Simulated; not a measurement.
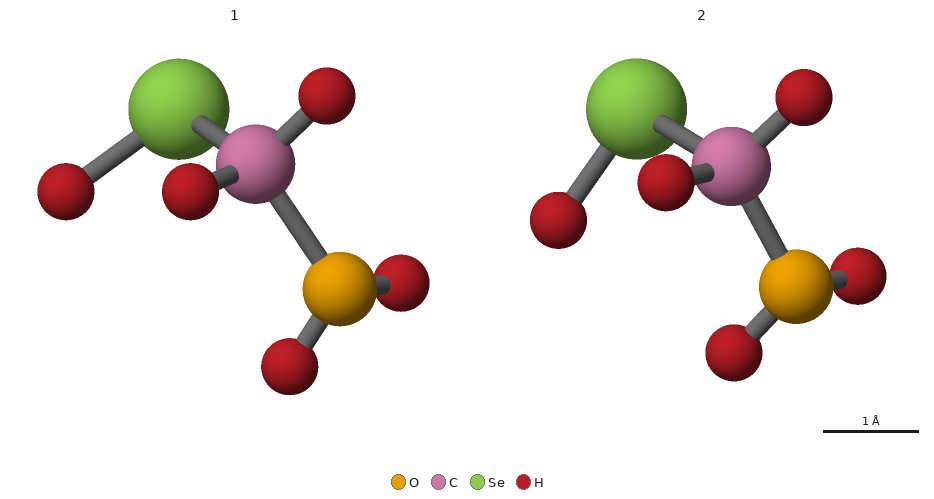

Two geometries of CH5OSe (charge +1), drawn at one scale. One is the start of a relaxation, the other its converged end. The picture is a ball-and-stick view, seen at a tilt.

These are results of an electronic-structure code, RKS B3LYP-D4/def2-SVP, not measurements. (no spin polarisation; force threshold 0.015 eV/Å; at most 40 steps)

Which of the two is the end point?

Answer. Structure 1 is the relaxed one. The run was meant to prepare an end point of a later path (torsion) calculation, from a guessed geometry; whether the relaxed structure still is that end point isn't judged here. Over 10 accepted moves (12 points after the start) the energy falls by 6.54 kcal/mol. Largest force component: 2 eV/Å at the start, 0.0083 eV/Å at the end. The line search rejected the trial steps at points 3, 5 of the run, counted from 0. The forces were under the threshold at step 8 (counted from 0), but the run went on from there. An H atom moves most after the best rigid fit: 0.42 Å. Largest moves by element: H 0.42 Å, C 0.13 Å, O 0.12 Å, Se 0.12 Å. Among the contacts that change: C–O 1.463 → 1.593 Å, C–Se 2.026 → 1.904 Å, H–Se 1.432 → 1.479 Å, H–O 0.986 → 0.981 Å. Among the angles between lasting bonds that change: O–C–H 107.2° → 101.3°, Se–C–H 111.1° → 116.2°, O–C–Se 109.9° → 114.2°. Among other motions, groups turn about C–Se by about 25°.

The B3LYP-D4/def2-SVP relaxation behind this (8 atoms in its input) took 15 s of wall time on one thread of AMD EPYC 9R45 (Zen 5), with a peak memory of 0.19 GiB. Launch command: `dft run input.yaml --threads 1 --pin off --max-ram 2048MiB --backend cpu --events-out ev --progress --plain --runs-dir out`. The host was shared, and the program was a development build.
